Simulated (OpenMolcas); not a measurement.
**Excited-state calculation of SiHSClF (part 1 of 2)**

- system: SiHSClF, multiplicity 2
- method: MC-PDFT (ftBLYP)/ANO-RCC-VDZ, DKH2 (OpenMolcas 26.06)

The geometry comes from this level: PBE0-D4/def2-TZVP.

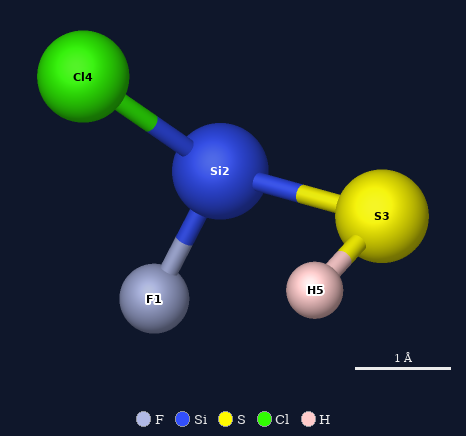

**Figure 1.** The structure (ball-and-stick view, seen at a tilt; atoms are numbered from 1 in the order of the input). Bond lengths as drawn: Cl–Si 2.05 Å, F–Si 1.59 Å, H–S 1.35 Å and S–Si 2.13 Å.

Key numbers:

- outcome: converged
- total energy: −1251.808556 hartree
- basis functions: 50
- hardware: 1 thread of Arm Neoverse V1, 24 GiB of memory available, shared host
- wall time: 6 s
- peak memory: 0.078 GiB

The input:
```
&GATEWAY
  COORD=struct.xyz
  BASIS=ANO-RCC-VDZ
  GROUP=NoSym
  RICD

&SEWARD

&RASSCF
  FILEORB=$CurrDir/step2.RasOrb
  SPIN=2
  NACTEL=7 0 0
  INACTIVE=25
  RAS2=7
  CIROOT=3 3 1
  ORBLISTING=Nothing
  XMSI

&MCPDFT
  KSDFT=FT:BLYP
  MSPDFT
```

File struct.xyz:
```
5

F      1.365900     0.779800    -0.805000
Si     0.179200    -0.285900    -0.810900
S     -1.537100     0.537800     0.134500
Cl     0.909900    -1.928000     0.170400
H     -0.867900     0.822600     1.269700
```

Run as:
```bash
export MOLCAS_MEM=1860
pymolcas step3.input > step3.log
```

The program's output:
```
--- Start Module: gateway ---

                                              &GATEWAY

                       available to each process: 1.9 GB of memory, 1 thread

++    Symmetry information:
      ---------------------

                    Character Table for C1

                             E
                    a        1  x, y, xy, Rz, z, xz, Ry, yz, Rx, I
--

++    Basis set information:
      ----------------------

      Basis set label: F.ANO-RCC...3S2P.

      Electronic valence basis set:
      ------------------
      Associated Effective Charge   9.000000 au
      Associated Actual Charge      9.000000 au
      Nuclear Model: Point charge

      Shell  nPrim  nBasis  Cartesian Spherical Contaminant
         s      14       3        X
         p       9       2        X

      Basis set label: SI.ANO-RCC...4S3P.

      Electronic valence basis set:
      ------------------
      Associated Effective Charge  14.000000 au
      Associated Actual Charge     14.000000 au
      Nuclear Model: Point charge

      Shell  nPrim  nBasis  Cartesian Spherical Contaminant
         s      17       4        X
         p      12       3        X

      Basis set label: S.ANO-RCC...4S3P.

      Electronic valence basis set:
      ------------------
      Associated Effective Charge  16.000000 au
      Associated Actual Charge     16.000000 au
      Nuclear Model: Point charge

      Shell  nPrim  nBasis  Cartesian Spherical Contaminant
         s      17       4        X
         p      12       3        X

      Basis set label: CL.ANO-RCC...4S3P.

      Electronic valence basis set:
      ------------------
      Associated Effective Charge  17.000000 au
      Associated Actual Charge     17.000000 au
      Nuclear Model: Point charge

      Shell  nPrim  nBasis  Cartesian Spherical Contaminant
         s      17       4        X
         p      12       3        X

      Basis set label: H.ANO-RCC...2S.

      Electronic valence basis set:
      ------------------
      Associated Effective Charge   1.000000 au
      Associated Actual Charge      1.000000 au
      Nuclear Model: Point charge

      Shell  nPrim  nBasis  Cartesian Spherical Contaminant
         s       8       2        X
--

++    Molecular structure info:
      -------------------------

                    ************************************************
                    **** Cartesian Coordinates / bohr, angstrom ****
                    ************************************************

     Center  Label                x              y              z                     x              y              z
        1      F1               2.581177       1.473608      -1.521230              1.365900       0.779800      -0.805000
        2      SI2              0.338639      -0.540273      -1.532379              0.179200      -0.285900      -0.810900
        3      S3              -2.904698       1.016295       0.254168             -1.537100       0.537800       0.134500
        4      CL4              1.719462      -3.643392       0.322009              0.909900      -1.928000       0.170400
        5      H5              -1.640093       1.554489       2.399385             -0.867900       0.822600       1.269700

                    ***************************************
                    *    InterNuclear Distances / bohr    *
                    ***************************************

               1 F1            2 SI2           3 S3            4 CL4           5 H5
    1 F1       0.000000
    2 SI2      3.014103        0.000000
    3 S3       5.784116        4.016701        0.000000
    4 CL4      5.506703        3.869726        6.565069        0.000000
    5 H5       5.761674        4.874646        2.547712        6.528404        0.000000

                    *******************************************
                    *    InterNuclear Distances / angstrom    *
                    *******************************************

               1 F1            2 SI2           3 S3            4 CL4           5 H5
    1 F1       0.000000
    2 SI2      1.594995        0.000000
    3 S3       3.060822        2.125547        0.000000
    4 CL4      2.914022        2.047771        3.474085        0.000000
    5 H5       3.048946        2.579552        1.348191        3.454683        0.000000
--

            Nuclear Potential Energy            266.50339021 au

--- Stop Module: gateway /rc=_RC_ALL_IS_WELL_ ---

--- Start Module: seward ---

                                              &SEWARD

                       available to each process: 1.9 GB of memory, 1 thread

               SEWARD will generate:
                  Multipole Moment integrals up to order  2
                  Kinetic Energy integrals
                  Nuclear Attraction integrals (point charge)
                  One-Electron Hamiltonian integrals
                  Velocity integrals
                  Relativistic Douglas-Kroll-Hess integrals:
                    - Parametrization         : EXP
                    - DKH order of Hamiltonian: 2
                    - DKH order of Properties : 0
                         - multipole moment operators
                         - electric potential operators
                         - contact operators
                  Orbital angular momentum around (  0.2099  -0.7002  -0.4348 )
                  Velocity quadrupole around (  0.2099  -0.7002  -0.4348 )
                  Atomic mean-field integrals
                  RI decomposed two-electron repulsion integrals stored Cholesky style
                   - acCD auxiliary basis
                   - CD Threshold:   1.00E-04

                   Integrals are discarded if absolute value <: 1.00E-14
                   Integral cutoff threshold is set to       <: 1.00E-16

            Nuclear Potential Energy            266.50339021 au

      Basis set specifications :
      Symmetry species         a
      Basis functions           50

--- Stop Module: seward /rc=_RC_ALL_IS_WELL_ ---
--- Module seward spent 1 second ---

--- Start Module: rasscf ---

                                              &RASSCF

                       available to each process: 1.9 GB of memory, 1 thread

      Header of the ONEINT file:
      --------------------------

      OrdInt status: non-squared

      Cartesian coordinates in angstrom:
      -----------------------------------------------------
      No.  Label        X            Y            Z
      -----------------------------------------------------
       1   F1         1.36590000   0.77980000  -0.80500000
       2   SI2        0.17920000  -0.28590000  -0.81090000
       3   S3        -1.53710000   0.53780000   0.13450000
       4   CL4        0.90990000  -1.92800000   0.17040000
       5   H5        -0.86790000   0.82260000   1.26970000
      -----------------------------------------------------
      Nuclear repulsion energy =  266.50339021

++    Wave function specifications:
      -----------------------------

      Number of closed shell electrons          50
      Number of electrons in active shells       7
      Max number of holes in RAS1 space          0
      Max nr of electrons in RAS3 space          0
      Number of inactive orbitals               25
      Number of active orbitals                  7
      Number of secondary orbitals              18
      Spin quantum number                      0.5
      State symmetry                             1
--

++    Orbital specifications:
      -----------------------

      Symmetry species                           1
                                                 a
      Frozen orbitals                            0
      Inactive orbitals                         25
      Active orbitals                            7
      RAS1 orbitals                              0
      RAS2 orbitals                              7
      RAS3 orbitals                              0
      Secondary orbitals                        18
      Deleted orbitals                           0
      Number of basis functions                 50
--

++    CI expansion specifications:
      ----------------------------

      Number of CSFs                           784
      Number of determinants                  1225
      Number of root(s) required                 3
      Root chosen for geometry opt.              3
      CI roots used                              1     2     3
      weights                                0.333 0.333 0.333
      highest root included in the CI            3
      max. size of the explicit Hamiltonian    200
--

++    Optimization specifications:
      ----------------------------

      RASSCF algorithm: LK RI/DF
      Maximum number of macro iterations       200
      Maximum number of SX iterations          100
      Threshold for RASSCF energy            1.000E-08
      Threshold for max MO rotation          1.000E-01
      Threshold for max BLB element          1.000E-04
      Level shift parameter                  5.000E-01
      Make Quasi-Newton update
--

      The MO-coefficients are taken from the file:
      step2.RasOrb
      Title: RASSCF average (pseudo-natural) orbitals

      Total molecular charge    0.00

      ************************************************************************************************************************
      *                                            Wave function control section                                             *
      ************************************************************************************************************************

                                         RASSCF iterations: Energy and convergence statistics
                                         ----------------------------------------------------

          iter iter root      energy       change     param      element    value   shift minimum  type update hh:mm:ss
 Nr of preliminary CI iterations:   4
      Total energies have been shifted. Add                -1000.00 au
        1   1    5    0  -249.09977534    0.00E+00   4.78E-04   26  33 1 -3.52E-05   0.38   0.00    SX    NO    0:00:00
        2   1    5    0  -249.09977539   -4.55E-08*  2.66E-04   26  33 1 -2.08E-05   0.38   0.00    SX    NO    0:00:00
        3   1    5    0  -249.09977540   -1.23E-08*  1.49E-04   26  33 1 -1.27E-05   0.38   0.00    SX    NO    0:00:00
        4   6    5    0  -249.09977701   -1.62E-06* -1.72E-04   26  33 1  1.99E-05   0.38   0.00    SX    NO    0:00:00
        5   1    5    0  -249.09977703   -1.20E-08* -1.76E-04   26  33 1  1.05E-05   0.38   1.79    QN   YES    0:00:00
        6   3    4    0  -249.09977703   -7.43E-09   1.31E-04   17  50 1 -9.60E-06   0.38   1.10    QN   YES    0:00:00
      Convergence after  6 iterations
        7   1    4    0  -249.09977703   -7.75E-10   1.31E-04   29  34 1 -3.82E-06   0.38   1.10    QN   YES    0:00:00

 =======================================================================

           Do_Rotate.txt is found in scratch directory.
           Following properties are for XMS intermediate states.

 =======================================================================

      ************************************************************************************************************************
                                                      Wave function printout:
                       occupation of active orbitals, and spin coupling of open shells (u,d: Spin up or down)
      ************************************************************************************************************************

      Note: transformation to natural orbitals
      has been made, which may change the order of the CSFs.

      printout of CI-coefficients larger than  0.05 for root  1
      energy=   -1249.207971
      conf/sym  1111111     Coeff  Weight
             1  222u000  -0.85355 0.72854
             3  2u22000   0.06939 0.00482
             4  u222000  -0.44024 0.19381
             5  2220u00  -0.05679 0.00323
             7  222000u   0.11237 0.01263
            16  u22d00u   0.08480 0.00719
            43  u22u00d   0.09451 0.00893
            51  uu220d0   0.05270 0.00278
            80  220u200  -0.07936 0.00630

      printout of CI-coefficients larger than  0.05 for root  2
      energy=   -1249.081807
      conf/sym  1111111     Coeff  Weight
             1  222u000  -0.09580 0.00918
             3  2u22000  -0.97083 0.94252
            13  2u2d00u  -0.08147 0.00664
            27  20220u0  -0.06636 0.00440
            40  2u2u00d  -0.05332 0.00284
            70  2u20002   0.05866 0.00344
           161  2u02200   0.08861 0.00785

      printout of CI-coefficients larger than  0.05 for root  3
      energy=   -1249.009553
      conf/sym  1111111     Coeff  Weight
             1  222u000   0.46328 0.21463
             3  2u22000  -0.07179 0.00515
             4  u222000  -0.84690 0.71723
             7  222000u   0.14626 0.02139
            12  2u2d0u0   0.06357 0.00404
            79  u220002   0.05826 0.00339
           170  u202200   0.07766 0.00603

      Natural orbitals and occupation numbers for root  1
      sym 1:   1.977635   1.987816   1.968532   1.000515   0.032865   0.012484   0.020154

      Natural orbitals and occupation numbers for root  2
      sym 1:   1.993340   0.999053   1.963756   1.980299   0.036067   0.009073   0.018412

      Natural orbitals and occupation numbers for root  3
      sym 1:   1.015650   1.988384   1.969347   1.938941   0.031801   0.015190   0.040688

      ************************************************************************************************************************
      *                                                    Final results                                                     *
      ************************************************************************************************************************

++    Final optimization conditions:
      ------------------------------

      Average CI energy                           -1249.09977703
      RASSCF energy for state  3                  -1249.00955350
      Super-CI energy                                -0.00000000
      RASSCF energy change                            0.00000000
      Max change in MO coefficients              -1.616E-04
      Max non-diagonal density matrix element     1.314E-04
      Maximum BLB matrix element                 -3.819E-06
      (orbital pair  29,  34 in symmetry   1)
      Norm of electronic gradient            4.359E-02
--

      Final state energy(ies):
      ------------------------

::    RASSCF root number  1 Total energy:  -1249.20797102
::    RASSCF root number  2 Total energy:  -1249.08180658
::    RASSCF root number  3 Total energy:  -1249.00955350
      Von Neumann Entropy (Root   1) =  0.75716

      Mulliken population analysis for root number:  1
      -----------------------------------------------

++    Molecular charges:
      ------------------

      Mulliken charges per centre
      ---------------------------

                F1      SI2     S3      CL4     H5
      Total    9.5995 12.9055 16.1706 17.3848  0.9396

      N-E     -0.5995  1.0945 -0.1706 -0.3848  0.0604

      Total electronic charge=   57.000000

      Total            charge=   -0.000000
--

      Expectation values of various properties for root number:  1
      -----------------------------------------------------------

++    Molecular properties:
      ---------------------

      Charge (e):
                      =   -0.0000
      Dipole Moment (debye):
      Origin of the operator (angstrom)=    0.1111   -0.3705   -0.2301
                   X= -1.7221E+00               Y=  4.1470E-01               Z= -5.2616E-01           Total=  1.8478E+00
      Quadrupole Moment (debye*angstrom):
      Origin of the operator (angstrom)=    0.1111   -0.3705   -0.2301
                  XX= -5.2653E+01              XY= -6.9808E-01              XZ= -9.6193E-02              YY= -5.2408E+01
                  YZ=  4.2817E+00              ZZ= -4.2136E+01
      In traceless form (debye*angstrom)
                  XX= -5.3805E+00              XY= -1.0471E+00              XZ= -1.4429E-01              YY= -5.0132E+00
                  YZ=  6.4225E+00              ZZ=  1.0394E+01
--

      Mulliken spin population analysis for root number:  1
      ---------------------------------------------------

++    Molecular charges:
      ------------------

      Mulliken spin population per centre
      ---------------------------

                F1      SI2     S3      CL4     H5
      Total    0.0016  0.8580  0.0680  0.0404  0.0320

      Total electronic spin=    1.000000
--

      LoProp population analysis for root number:  1
      -----------------------------------------------

++    LoProp analysis:
      ----------------
```
